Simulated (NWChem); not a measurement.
**A workflow on the pair C2H3B···CHNO**

Wanted: the energy (singlet C3H4BNO, wB97X-D3/pcseg-1), then the energy (singlet C2H3B, wB97X-D3/pcseg-1), then a single-point energy (singlet CHNO, wB97X-D3/pcseg-1), then a single-point energy (singlet C2H3B, wB97X-D3/pcseg-1), then the energy (singlet CHNO, wB97X-D3/pcseg-1) of C3H4BNO and its partners. 

The calculation is run with NWChem 7.3.0.

## (1) The structure to begin with

The species is C3H4BNO (10 atoms), meant as a singlet with charge 0. The two molecules were placed rigidly side by side, at 1.1 times their contact distance; the pair isn't optimised.

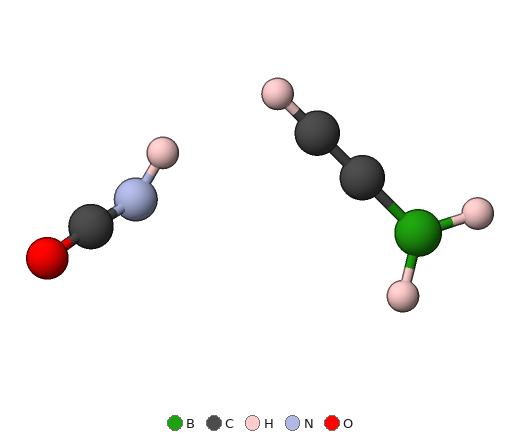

The structure, seen from a chosen angle (boron green, carbon dark grey, hydrogen pink, nitrogen light blue, oxygen red).

## (2) A single-point energy at wB97X-D3/pcseg-1 (run 1)

c3h4bno.nw

```
start c3h4bno
title "C3H4BNO wB97X-D3"
memory 2200 mb

geometry noautosym nocenter noautoz
   B       -0.837430       0.657980      -0.386600
   C        0.271570      -0.213420       0.125600
   C        1.165670      -0.915920       0.538200
   H       -1.763230       0.167380      -0.958000
   H       -0.790330       1.838880      -0.220900
   H        1.953770      -1.534920       0.901700
   N        4.441030       1.053570      -0.246900
   C        5.005440       1.583090       0.680960
   O        5.556370       2.206330       1.490450
   H        4.094620       0.110980      -0.255640
end

basis spherical bse
   B library pcseg-1
   C library pcseg-1
   H library pcseg-1
   N library pcseg-1
   O library pcseg-1
end

dft
   xc wb97x-d3
   mult 1
   grid fine
   convergence energy 1e-08
   iterations 100
   mulliken
   print low
end

task dft
```

The run is started by

```bash
$ nwchem c3h4bno.nw > c3h4bno.out
```

Output:

```text
[...]
 d= 0,ls=0.0,diis     1   -271.2067593211 -4.23D+02  8.75D-03  9.55D-01     2.9
[...]
 d= 0,ls=0.0,diis    11   -271.3236854299 -8.79D-09  4.95D-07  1.67D-09    33.5
         Total DFT energy =     -271.323685429926
      One electron energy =     -666.129152795563
           Coulomb energy =      280.182188019782
    Exchange-Corr. energy =      -37.085550097335
 Nuclear repulsion energy =      151.710231998195
    Dispersion correction =       -0.001402555006
[...]
      Total Density - Mulliken Population Analysis
     ---------------------------------------------
    Atom       Charge   Shell Charges
 -----------   ------   -------------------------------------------------------
    1 B    5     4.81   2.00  0.69  0.32  1.52  0.25  0.03
    2 C    6     6.08   1.99  0.76  0.56  2.05  0.70  0.02
    3 C    6     6.18   1.99  0.74  0.67  2.03  0.72  0.02
    4 H    1     1.02   0.78  0.23  0.01
    5 H    1     1.01   0.78  0.23  0.01
    6 H    1     0.91   0.75  0.14  0.02
    7 N    7     7.42   1.99  0.82  0.67  2.50  1.42  0.03
    8 C    6     5.51   1.99  0.78  0.14  1.99  0.47  0.13
    9 O    8     8.29   2.00  0.92  0.85  2.91  1.58  0.03
   10 H    1     0.77   0.70  0.04  0.04
[...]
```

Run time: 34 s. Hardware: 1 thread of Intel Xeon 6975P-C (Granite Rapids), shared host; peak memory 0.12 GiB.

## (3) C2H3B: a single-point energy at wB97X-D3/pcseg-1 (run 2)

mol.nw

```
start mol
title "C2H3B"
memory total 2200 mb
geometry units angstrom noautosym nocenter noautoz
   B     -0.837430     0.657980    -0.386600
   C      0.271570    -0.213420     0.125600
   C      1.165670    -0.915920     0.538200
   H     -1.763230     0.167380    -0.958000
   H     -0.790330     1.838880    -0.220900
   H      1.953770    -1.534920     0.901700
end
basis "ao basis" spherical bse
   * library pcseg-1
end
dft
   xc wb97x-d3
   grid fine
   convergence energy 1e-08
   iterations 100
   mulliken
   print low
end
task dft energy
```

The run is started by

```bash
$ nwchem mol.nw > mol.out
```

Output:

```text
[...]
 d= 0,ls=0.0,diis     1   -102.6881497268 -1.49D+02  8.64D-03  2.24D-01     1.0
[...]
 d= 0,ls=0.0,diis    10   -102.7230914685 -9.91D-09  1.13D-06  9.41D-10     8.9
         Total DFT energy =     -102.723091468501
      One electron energy =     -228.827910728896
           Coulomb energy =       95.255092665728
    Exchange-Corr. energy =      -15.887998324764
 Nuclear repulsion energy =       46.738126529251
    Dispersion correction =       -0.000401609819
[...]
      Total Density - Mulliken Population Analysis
     ---------------------------------------------
    Atom       Charge   Shell Charges
 -----------   ------   -------------------------------------------------------
    1 B    5     4.81   2.00  0.69  0.32  1.52  0.25  0.03
    2 C    6     6.09   1.99  0.75  0.55  2.05  0.71  0.02
    3 C    6     6.16   1.99  0.74  0.68  2.03  0.69  0.02
    4 H    1     1.02   0.78  0.23  0.01
    5 H    1     1.02   0.78  0.23  0.01
    6 H    1     0.91   0.75  0.14  0.02
[...]
```

It took 9.6 s on 1 thread of Intel Xeon 6975P-C (Granite Rapids), shared host; peak memory 0.12 GiB.

## (4) CHNO: a single-point energy at wB97X-D3/pcseg-1 (run 3)

chno.nw

```
START chno
memory stack 880 mb heap 220 mb global 1100 mb

GEOMETRY noautosym nocenter noautoz
  N     4.441030    1.053570   -0.246900
  C     5.005440    1.583090    0.680960
  O     5.556370    2.206330    1.490450
  H     4.094620    0.110980   -0.255640
END

BASIS "ao basis" spherical bse
  * library pcseg-1
END

DFT
  xc wb97x-d3
  mult 1
  grid fine
  convergence energy 1e-08
  maxiter 100
  mulliken
  print low
END

TASK dft energy
```

The run is started by

```bash
$ nwchem chno.nw > chno.out
```

Output:

```text
[...]
 d= 0,ls=0.0,diis     1   -168.5196999903 -2.28D+02  1.59D-02  7.24D-01     0.5
[...]
 d= 0,ls=0.0,diis    11   -168.6003716242 -4.72D-09  6.17D-07  1.66D-09     5.2
         Total DFT energy =     -168.600371624199
      One electron energy =     -346.459786068277
           Coulomb energy =      139.576626515645
    Exchange-Corr. energy =      -21.197650060564
 Nuclear repulsion energy =       59.480614479649
    Dispersion correction =       -0.000176490653
[...]
      Total Density - Mulliken Population Analysis
     ---------------------------------------------
    Atom       Charge   Shell Charges
 -----------   ------   -------------------------------------------------------
    1 N    7     7.43   1.99  0.82  0.67  2.50  1.42  0.03
    2 C    6     5.50   1.99  0.78  0.14  1.99  0.47  0.13
    3 O    8     8.29   2.00  0.92  0.85  2.91  1.58  0.03
    4 H    1     0.78   0.70  0.04  0.04
[...]
```

It took 6 s on 1 thread of Intel Xeon 6975P-C (Granite Rapids), shared host; peak memory 0.11 GiB.

## (5) C2H3B among ghost functions: the energy at wB97X-D3/pcseg-1 (with ghost functions) (run 4)

c2h3b.nw

```
start c2h3b
title "C2H3B energy"
memory total 2200 mb
charge 0

geometry units atomic noautosym nocenter noautoz
  B  -1.58251335  1.24340200 -0.73056812
  C   0.51319292 -0.40330535  0.23734960
  C   2.20279705 -1.73083795  1.01705060
  H  -3.33202179  0.31630236 -1.81035763
  H  -1.49350725  3.47497958 -0.41744050
  H   3.69209021 -2.90057842  1.70396605
  bqN      8.392330     1.990959    -0.466573
  bqC      9.458911     2.991607     1.286828
  bqO     10.500018     4.169359     2.816542
  bqH      7.737710     0.209722    -0.483090
end

basis "ao basis" spherical bse
  B library pcseg-1
  C library pcseg-1
  H library pcseg-1
  bqN library N pcseg-1
  bqC library C pcseg-1
  bqO library O pcseg-1
  bqH library H pcseg-1
end

dft
  xc wb97x-d3
  grid fine
  convergence energy 1e-08
  iterations 100
  mulliken
  print low
end

task dft
```

The run is started by

```bash
$ nwchem c2h3b.nw > c2h3b.out
```

Output:

```text
[...]
 d= 0,ls=0.0,diis     1   -102.6881996521 -1.49D+02  4.73D-03  2.24D-01     2.4
[...]
 d= 0,ls=0.0,diis    10   -102.7231504106 -9.86D-09  6.16D-07  9.40D-10    27.1
         Total DFT energy =     -102.723150410566
      One electron energy =     -228.825505455056
           Coulomb energy =       95.252359493523
    Exchange-Corr. energy =      -15.887725997926
 Nuclear repulsion energy =       46.738123158720
    Dispersion correction =       -0.000401609828
[...]
      Total Density - Mulliken Population Analysis
     ---------------------------------------------
    Atom       Charge   Shell Charges
 -----------   ------   -------------------------------------------------------
    1 B    5     4.81   2.00  0.69  0.32  1.52  0.25  0.03
    2 C    6     6.09   1.99  0.75  0.56  2.05  0.71  0.02
    3 C    6     6.15   1.99  0.74  0.68  2.03  0.69  0.02
    4 H    1     1.02   0.78  0.23  0.01
    5 H    1     1.02   0.78  0.23  0.01
    6 H    1     0.91   0.75  0.14  0.02
    7 X    0     0.00   0.00  0.00 -0.00 -0.00  0.00  0.00
    8 X    0     0.00  -0.00 -0.00  0.00 -0.00  0.00 -0.00
    9 X    0    -0.00   0.00 -0.00  0.00  0.00 -0.00 -0.00
   10 X    0     0.00   0.00  0.00 -0.00
[...]
```

Run time: 28 s. Hardware: 1 thread of Intel Xeon 6975P-C (Granite Rapids), shared host; peak memory 0.12 GiB.

## (6) CHNO among ghost functions: a single-point energy at wB97X-D3/pcseg-1 (with ghost functions) (run 5)

chno.nw

```
START chno
TITLE "CHNO"
memory stack 880 mb heap 220 mb global 1100 mb
GEOMETRY units angstroms noautosym nocenter noautoz
  N      4.441030     1.053570    -0.246900
  C      5.005440     1.583090     0.680960
  O      5.556370     2.206330     1.490450
  H      4.094620     0.110980    -0.255640
  bqB     -0.837430     0.657980    -0.386600
  bqC      0.271570    -0.213420     0.125600
  bqC      1.165670    -0.915920     0.538200
  bqH     -1.763230     0.167380    -0.958000
  bqH     -0.790330     1.838880    -0.220900
  bqH      1.953770    -1.534920     0.901700
END
BASIS spherical bse
  N library pcseg-1
  C library pcseg-1
  O library pcseg-1
  H library pcseg-1
  bqB library B pcseg-1
  bqC library C pcseg-1
  bqH library H pcseg-1
END
DFT
  xc wb97x-d3
  grid fine
  convergence energy 1e-08
  iterations 100
  mulliken
  print low
END
TASK dft
```

The run is started by

```bash
$ nwchem chno.nw > chno.out
```

Output:

```text
[...]
 d= 0,ls=0.0,diis     1   -168.5199669956 -2.28D+02  7.23D-03  7.24D-01     2.4
[...]
 d= 0,ls=0.0,diis    11   -168.6006445041 -4.72D-09  2.81D-07  1.67D-09    29.7
         Total DFT energy =     -168.600644504080
      One electron energy =     -346.452897586129
           Coulomb energy =      139.568738744326
    Exchange-Corr. energy =      -21.196923651273
 Nuclear repulsion energy =       59.480614479649
    Dispersion correction =       -0.000176490653
[...]
      Total Density - Mulliken Population Analysis
     ---------------------------------------------
    Atom       Charge   Shell Charges
 -----------   ------   -------------------------------------------------------
    1 N    7     7.43   1.99  0.82  0.67  2.50  1.43  0.03
    2 C    6     5.51   1.99  0.78  0.14  1.99  0.47  0.13
    3 O    8     8.29   2.00  0.92  0.85  2.91  1.58  0.03
    4 H    1     0.77   0.70  0.03  0.04
    5 X    0     0.00  -0.00  0.00  0.00 -0.00  0.00 -0.00
    6 X    0    -0.00   0.00  0.00 -0.00 -0.00 -0.00 -0.00
    7 X    0     0.00  -0.00 -0.00 -0.00 -0.00  0.00 -0.00
    8 X    0     0.00  -0.00  0.00 -0.00
    9 X    0    -0.00  -0.00 -0.00 -0.00
   10 X    0     0.00  -0.00  0.00 -0.00
[...]
```

Run time: 30 s. Hardware: 1 thread of Intel Xeon 6975P-C (Granite Rapids), shared host; peak memory 0.12 GiB.

## (7) Summary of results

```
                                                                                                                 quantity          value
                                                                                    run 1, wB97X-D3/pcseg-1: total energy  -271.32369 Eh
                                                                               run 1, wB97X-D3/pcseg-1: dispersion energy   -3.68 kJ/mol
                                                                                                      C2H3B: total energy  -102.72309 Eh
                                                                                                 C2H3B: dispersion energy   -1.05 kJ/mol
                                                                                                       CHNO: total energy  -168.60037 Eh
                                                                                                  CHNO: dispersion energy   -0.46 kJ/mol
                                                                                C2H3B among ghost functions: total energy  -102.72315 Eh
                                                                           C2H3B among ghost functions: dispersion energy   -1.05 kJ/mol
                                                                                 CHNO among ghost functions: total energy  -168.60064 Eh
                                                                            CHNO among ghost functions: dispersion energy   -0.46 kJ/mol
              interaction energy of the rigid parts C2H3B and CHNO (parts in their own basis; closest atoms 2.94 Å apart)      -0.006 eV
interaction energy of the rigid parts C2H3B and CHNO (parts in the whole basis, counterpoise; closest atoms 2.94 Å apart)       0.003 eV
```

What this shows: The interaction energy of the rigid parts C2H3B and CHNO (parts in their own basis; closest atoms 2.94 Å apart) is −0.01 eV (−0.1 kcal/mol). Without counterpoise this holds the superposition error of the basis. The interaction energy of the rigid parts C2H3B and CHNO (parts in the whole basis, counterpoise; closest atoms 2.94 Å apart) is 0.00 eV (0.3 kJ/mol). The basis-set superposition error is 0.9 kJ/mol. It is larger than the uncorrected attraction, which is thus an artefact of the basis. Mulliken charges (C2H3B) run from -0.16 on C3 to +0.19 on B1; they depend strongly on the basis. Mulliken charges (CHNO) run from -0.43 on N1 to +0.50 on C2.
